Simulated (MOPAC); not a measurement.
**PM6-D3H4 run of C2H5NO (Acetaldoxime)**

What is the vertical ionisation energy of C2H5NO (Acetaldoxime) at PM6-D3H4? 

The results are computed with MOPAC 23.2.5.

5 further runs of the same task are left out: 5 set aside as unsound or not needed.

## 1. Starting point

C2H5NO has 9 atoms, charge 0, and is taken as a singlet. As SMILES, `C/C=N/O`. The shape was relaxed beforehand at PM6-D3H4. This is one conformer, not always the lowest.

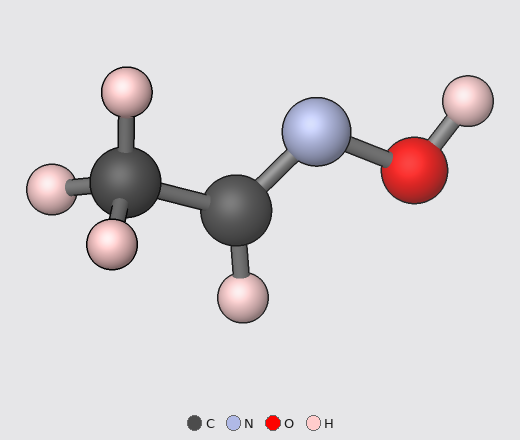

The structure, seen from a chosen angle (carbon dark grey, nitrogen light blue, oxygen red, hydrogen pink).

## 2. Vibrational wavenumbers at PM6-D3H4

input.mop reads:

```
PM6-D3H4 FORCE THERMO(200,600,200) AUX(PRECISION=6) T=10M THREADS=1
PM6-D3H4 frequencies

C     -1.006686 1     0.589913 1     0.689886 1
C     -0.184567 1    -0.236258 1    -0.247693 1
N      1.110242 1    -0.127594 1    -0.200197 1
O      1.740033 1    -0.956012 1    -1.130662 1
H     -1.624116 1    -0.083148 1     1.331468 1
H     -0.360335 1     1.220846 1     1.349508 1
H     -1.677841 1     1.259356 1     0.100414 1
H     -0.736986 1    -0.896822 1    -0.932376 1
H      2.721566 1    -0.762644 1    -0.975162 1
```

The run is started by

```
mopac input.mop
```

input.out:

```text
MOPAC v23.2.5
PM6-D3H4 CALCULATION RESULTS
[...]
           Empirical Formula: C2 H5 N O  =     9 atoms
      MOLECULAR POINT GROUP   :   Cs
[...]
 DIPOLE           X         Y         Z       TOTAL
 POINT-CHG.    -1.540    -0.197    -0.001     1.553
 HYBRID         0.600    -0.530    -0.001     0.801
 SUM           -0.940    -0.727    -0.002     1.189
          GRADIENT NORM =   0.08947
[...]
         ENERGY IS NOT MEANINGFULL. ZERO POINT ENERGY PRINTED
[...]
 FREQUENCY            -8.79         C 1 -- H 5         +30.4% (-99.9%)      0.2%
[...]
 FREQUENCY           264.72         C 1 -- C 2         +27.1% (161.4%)      0.0%
[...]
 FREQUENCY          2658.36         C 1 -- H 6         +63.6% ( 82.9%)     99.6%
[...]
 FREQUENCY          2666.26         C 1 -- H 7         +49.2% ( 72.7%)     98.4%
[...]
 FREQUENCY          2705.83         C 2 -- H 8         +92.7% ( 97.7%)     99.9%
[...]
 FREQUENCY          2845.71         C 1 -- H 5         +33.7% ( 54.6%)     97.5%
[...]
   TEMP. (K)   PARTITION FUNCTION   H.O.F.    ENTHALPY  HEAT CAPACITY ENTROPY
                                   KCAL/MOL   CAL/MOLE    CAL/K/MOL  CAL/K/MOL
 298.00  VIB.     0.6084D+02                  1615.9864    10.4419    13.5866
         ROT.     0.3211D+05                   888.2803     2.9808    23.6021
         INT.     0.1954D+07                  2504.2667    13.4227    37.1887
         TRA.     0.4389D+27                  1480.4672     4.9680    38.1464
         TOT.                       -2.574    3984.7339    18.3907    75.3351
 200.00  VIB.     0.2437D+02                   762.7470     7.0582    10.1593
         ROT.     0.1766D+05                   596.1613     2.9808    22.4134
[...]
           FORCE CONSTANT IN CARTESIAN COORDINATES (Millidynes/A)
    ATOM   CHEMICAL       X               Y               Z
   NUMBER   SYMBOL  FORCE CONSTANT  FORCE CONSTANT  FORCE CONSTANT
      1       C        7.395642        6.301191        6.005452
      2       C        9.828300       11.695030        2.414099
      3       N        8.986235       10.525806        0.741045
      4       O        6.843029        4.757543        0.252186
      5       H        1.110218        1.386660        2.948103
      6       H        1.255815        3.654110        0.617760
      7       H        1.110910        1.386264        2.947806
      8       H        1.417209        3.505249        0.382454
      9       H        1.574100        3.288378        0.069254
[...]
 * JOB ENDED NORMALLY *
[...]
```

It took 0.12 s on 1 thread of Arm Neoverse V2, shared host.

## 3. The doublet cation: a single-point energy at PM6-D3H4

c2h5no.mop reads:

```
PM6-D3H4 1SCF CHARGE=1 DISP AUX(PRECISION=9) THREADS=1
C2H5NO energy

C     -1.006686 1     0.589913 1     0.689886 1
C     -0.184567 1    -0.236258 1    -0.247693 1
N      1.110242 1    -0.127594 1    -0.200197 1
O      1.740033 1    -0.956012 1    -1.130662 1
H     -1.624116 1    -0.083148 1     1.331468 1
H     -0.360335 1     1.220846 1     1.349508 1
H     -1.677841 1     1.259356 1     0.100414 1
H     -0.736986 1    -0.896822 1    -0.932376 1
H      2.721566 1    -0.762644 1    -0.975162 1
```

The run is started by

```
mopac c2h5no.mop
```

c2h5no.out:

```text
MOPAC v23.2.5
PM6-D3H4 CALCULATION RESULTS
[...]
           Empirical Formula: C2 H5 N O  =     9 atoms
      MOLECULAR POINT GROUP   :   Cs
[...]
     SCF FIELD WAS ACHIEVED
[...]
                              SUM =        219.51342 KCAL/MOL = FINAL HEAT OF FORMATION
          TOTAL ENERGY            =       -772.98733 EV
          ELECTRONIC ENERGY       =      -2291.22524 EV
          CORE-CORE REPULSION     =       1518.23791 EV
          COSMO AREA              =         98.78 SQUARE ANGSTROMS
          COSMO VOLUME            =         79.64 CUBIC ANGSTROMS
          IONIZATION POTENTIAL    =         17.275635 EV
          ALPHA SOMO LUMO (EV)    =        -17.472 -6.356
          BETA  SOMO LUMO (EV)    =        -17.276 -9.240
          NO. OF ALPHA ELECTRONS  =         12
          NO. OF BETA  ELECTRONS  =         11
          MOLECULAR WEIGHT        =         59.0676         POINT GROUP:  Cs
[...]
                             CARTESIAN COORDINATES
   1    C       -1.006686000     0.589913000     0.689886000
   2    C       -0.184567000    -0.236258000    -0.247693000
   3    N        1.110242000    -0.127594000    -0.200197000
   4    O        1.740033000    -0.956012000    -1.130662000
   5    H       -1.624116000    -0.083148000     1.331468000
   6    H       -0.360335000     1.220846000     1.349508000
   7    H       -1.677841000     1.259356000     0.100414000
   8    H       -0.736986000    -0.896822000    -0.932376000
   9    H        2.721566000    -0.762644000    -0.975162000
           Empirical Formula: C2 H5 N O  =     9 atoms
      MOLECULAR POINT GROUP   :   Cs
[...]
              NET ATOMIC CHARGES AND DIPOLE CONTRIBUTIONS
  ATOM NO.   TYPE          CHARGE      No. of ELECS.   s-Pop       p-Pop
    1          C          -0.504432        4.5044     1.10534     3.39909
    2          C           0.250612        3.7494     1.16557     2.58382
    3          N          -0.122792        5.1228     1.78146     3.34133
    4          O           0.115264        5.8847     1.89637     3.98837
    5          H           0.242685        0.7573     0.75732
    6          H           0.230837        0.7692     0.76916
    7          H           0.243043        0.7570     0.75696
    8          H           0.191581        0.8084     0.80842
    9          H           0.353203        0.6468     0.64680
 DIPOLE           X         Y         Z       TOTAL
 POINT-CHG.    -0.014    -0.577    -0.629     0.853
 HYBRID         0.030    -0.583    -0.633     0.861
 SUM            0.016    -1.160    -1.262     1.714
[...]
                    (S**2)  =    0.784510
[...]
 * JOB ENDED NORMALLY *
[...]
```

Wall time 0.04 s (1 thread of Arm Neoverse V2, shared host).

## 4. Outcome

At PM6-D3H4:

```
                                          quantity                value
                run 2, PM6-D3H4: heat of formation        -2.6 kcal/mol
       run 2, PM6-D3H4: lowest harmonic wavenumber  9i cm⁻¹ (imaginary)
      run 2, PM6-D3H4: highest harmonic wavenumber            2846 cm⁻¹
                      doublet cation: total energy         -28.40676 Eh
        doublet cation: HOMO energy (over α and β)            -17.28 eV
        doublet cation: LUMO energy (over α and β)             -9.24 eV
                 doublet cation: dispersion energy         -1.81 kJ/mol
                 doublet cation: heat of formation       219.5 kcal/mol
                              doublet cation: ⟨S²⟩                0.785
vertical ionisation energy (to the doublet cation)             9.631 eV
```

In words: The vertical ionisation energy comes to 9.63 eV (222 kcal/mol). 1 mode is imaginary (lowest 9i cm⁻¹); so small a value may be numerical noise or a very soft motion.
